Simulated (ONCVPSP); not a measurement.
Cr: pseudopotential generation

- system: chromium (Cr, Z = 24), core [Ne] 3s2, reference valence 3p6 3d4.5 (an ion of charge +1.5), valence charge 12.
- method: ONCV potential, PBEsol, scalar-relativistic, made with ONCVPSP 4.0.1

What the run reported:

```
quantity                      value
 outcome        ended with an error
hardware  1 CPU thread, shared host
```

What went wrong:

The generator stopped with the message “ERROR pspot: first pseudo wave function has node, program will stop”. In words: the optimised pseudo-wave of the first projector has a node, so the radial equation cannot be inverted for a potential. It was at work on the s channel when it stopped.

The input:
```
# ATOM AND REFERENCE CONFIGURATION
# atsym  z   nc   nv     iexc    psfile
  Cr 24.00    4    2  -116133      upf
#
#   n    l    f
    1    0    2.00
    2    0    2.00
    2    1    6.00
    3    0    2.00
    3    1    6.00
    3    2    4.50
#
# PSEUDOPOTENTIAL AND OPTIMIZATION
# lmax
    2
#
#   l,   rc,      ep,       ncon, nbas, qcut
    0    1.80    0.32    4    9    4.70
    1    1.25    0.00    4    7   12.10
    2    1.90    0.00    4    8    8.40
#
# LOCAL POTENTIAL
# lloc, lpopt,  rc(5),   dvloc0
    4    3    1.05    0.00
#
# VANDERBILT-KLEINMAN-BYLANDER PROJECTORs
# l, nproj, debl
    0    3    0.70
    1    2    3.60
    2    1    0.70
#
# MODEL CORE CHARGE
# icmod, fcfact, rcfact
    0    0.00    0.00
#
# LOG DERIVATIVE ANALYSIS
# epsh1, epsh2, depsh
   -4.00    5.00    0.02
#
# OUTPUT GRID
# rlmax, drl
    6.00    0.01
#
# TEST CONFIGURATIONS
# ncnf
    4
# nvcnf
#   n    l    f
    3
    3    1    6.00
    3    2    5.00
    4    0    1.00
#
    2
    3    1    6.00
    3    2    5.00
#
    2
    3    1    6.00
    3    2    4.00
#
    3
    3    1    6.00
    3    2    5.00
    4    1    1.00
#
```

Launched with:
```bash
oncvpsp.x < Cr.dat > Cr.out
```

Log (extracts):
```
ONCVPSP  (Optimized Norm-Conservinng Vanderbilt PSeudopotential)
scalar-relativistic version 4.0.1

#   n    l    f        energy (Ha)
    1    0    2.00    -2.1637680E+02
    2    0    2.00    -2.4981908E+01
    2    1    6.00    -2.1084871E+01
    3    0    2.00    -3.2079618E+00
    3    1    6.00    -2.1619387E+00
    3    2    4.50    -5.8276042E-01

Reference configufation results
  iterations    24
  all-electron total energy (Ha)   -1.04896573D+03

Begin loop to  construct optimized pseudo wave functions
and semi-local pseudopoentials for all angular momenta

WARNING wellstate: moderately localized bound state found for n= 4 l=  0
WARNING scattering state with energy  0.05000000
WARNING will be used for the first projector

   Wellstate for l =  0  n =  5
     eigenvalue =   0.0500
     asymptotic potential =   0.5500
     half-point radius =  5.7673

   Wellstate for l =  0  n =  5
     eigenvalue =   0.7500
     asymptotic potential =   1.2500
     half-point radius =  3.3519

   Wellstate for l =  0  n =  6
     eigenvalue =   1.4500
     asymptotic potential =   1.9500
     half-point radius =  4.2575

Calculating optimized projector #   1

 for l=   0

    Fraction of norm inside rc  0.079734
    Optimizing pswf for qcut=   4.70 a_B^-1,  ecut=  11.04 Ha
    Residual kinetic energy error=  2.88D-05 Ha
 ERROR pspot:  first pseudo wave function has node,          program will stop
 ERROR pspot: try changing psp parameters for this l
```

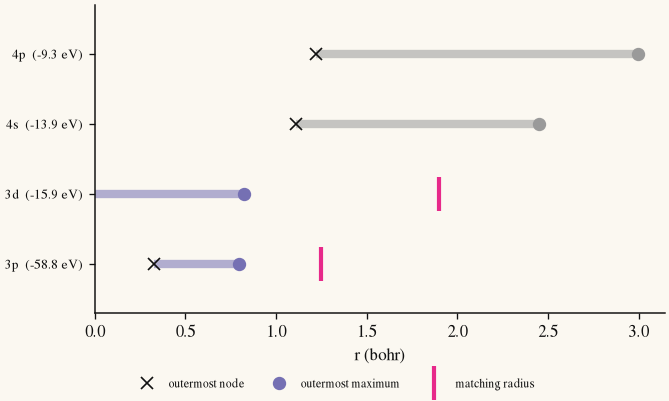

**Figure 1.** Outer shells of the all-electron reference atom: each bar runs from the outermost node (or the nucleus) to the outermost maximum of u(r); the tick is the radius chosen for the pseudo-wave. Shells without a tick have no pseudo-wave of their own. Levels, nodes and maxima are from ld1.x, scalar-relativistic.

- Radii against the shells: 3p: 1.25 bohr, outside the maximum; 3d: 1.90 bohr, outside the maximum.

Timing: the ONCVPSP run behind this lasted 0.39 s of wall time on one thread (processor not recorded).
